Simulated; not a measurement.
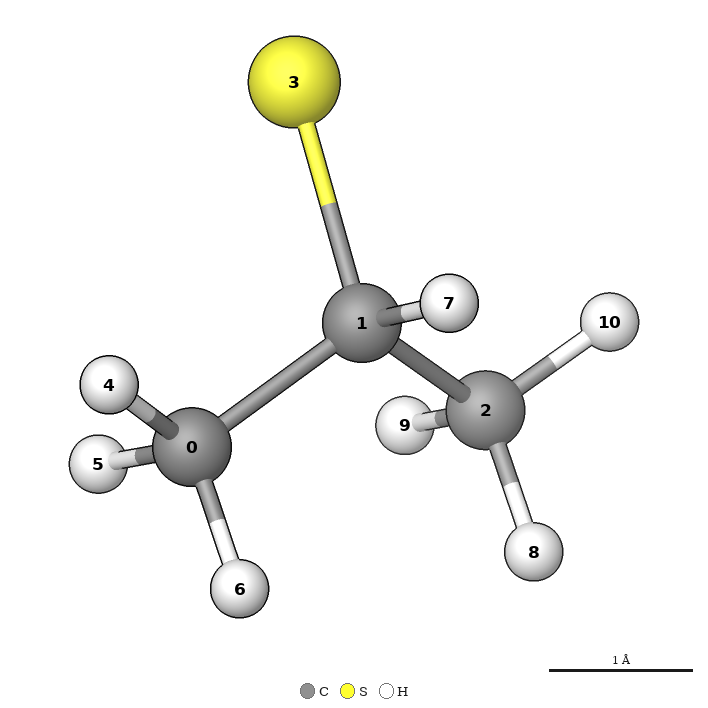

Starting geometry of the run. Atoms are numbered from 0, in the order of the input.

Input file:

```yaml
crystal:
  periodic: [false, false, false]
  atoms:
    - {symbol: C, position_ang: [-0.466537, 0.974568, -0.703943]}
    - {symbol: C, position_ang: [-0.058035, -0.446592, -0.346120]}
    - {symbol: C, position_ang: [0.641758, -0.530955, 1.002151]}
    - {symbol: S, position_ang: [-1.424554, -1.608685, -0.483687]}
    - {symbol: H, position_ang: [-0.925739, 1.016636, -1.691778]}
    - {symbol: H, position_ang: [-1.186962, 1.360658, 0.021385]}
    - {symbol: H, position_ang: [0.405825, 1.634634, -0.692991]}
    - {symbol: H, position_ang: [0.628292, -0.820581, -1.121956]}
    - {symbol: H, position_ang: [1.516374, 0.126023, 1.017839]}
    - {symbol: H, position_ang: [-0.029777, -0.212693, 1.803354]}
    - {symbol: H, position_ang: [0.964655, -1.549911, 1.216446]}
basis:
  gaussian: {orbitals: "6-31G*"}
magnetization: {spin_polarized: false, initial_magnetization: 1}
hamiltonian: {xc: {name: PBE}, dispersion: d3bjatm}
md: {timestep: 0.5 fs, n_steps: 50, ensemble: nvt_langevin, temperature: 700, initial_velocities: maxwell_boltzmann, friction: 0.01, seed: 267}
```

Command:

```sh
dft run in.yaml --threads 4 --pin off --events-out ev --progress --plain --max-ram 10444MiB
```

Output (its end):

```
mean field -14049.23510493 eV, -516.2998671925 hartree, gradient 8.3e-6 eV, S^2 0.750000; 5 other end points of the search recorded, 0 dependent functions left out
the calculation of the forces begins
reference -14049.23513090 eV, -516.2998681468 hartree; 21, 20 occupied and 57, 58 virtual orbitals, 1023 factors
md step    50: t =    25.00 fs  T =   358.2 K  F+E_penalty+E_count = -14049.45870710 eV  E_kin = 0.509263 eV  (135 SCF iters)
Total energy: -14049.45873307 eV, -516.3080853751 hartree
Atom 0 at    -0.339440     1.057040    -0.713748 Å, force    -1.341070    -1.733473    -1.753928 eV/Å
Atom 1 at    -0.064966    -0.416278    -0.225878 Å, force     0.747175     0.132296    -0.953776 eV/Å
Atom 2 at     0.667808    -0.432296     1.119101 Å, force    -0.134409    -1.413842     0.738681 eV/Å
Atom 3 at    -1.395553    -1.690581    -0.590863 Å, force     0.831611     1.019104     0.530313 eV/Å
Atom 4 at    -0.478380     0.836493    -1.840995 Å, force     0.010920     1.180236     1.278577 eV/Å
Atom 5 at    -1.249430     1.578787    -0.327026 Å, force     0.426633    -0.456988     0.019746 eV/Å
Atom 6 at     0.545777     1.655930    -0.537962 Å, force     0.473051     0.393048     0.000230 eV/Å
Atom 7 at     0.674813    -0.714935    -1.019064 Å, force    -0.176466    -0.412148     0.263469 eV/Å
Atom 8 at     1.615851     0.175452     1.109035 Å, force    -0.585523    -0.453029    -0.217111 eV/Å
Atom 9 at    -0.049858     0.091915     1.762857 Å, force     0.185988    -0.114214     0.813657 eV/Å
Atom 10 at     0.893598    -1.509229     1.537702 Å, force    -0.437910     1.859012    -0.719857 eV/Å
Dipole moment:     0.307748     0.296904     0.057307 e Å
```

Self-consistency was reached.

Run time: the run behind this (11 atoms in its input) took 79 s of wall time on 4 threads of Arm Neoverse V1. The host was shared with other jobs. The program was a development build.
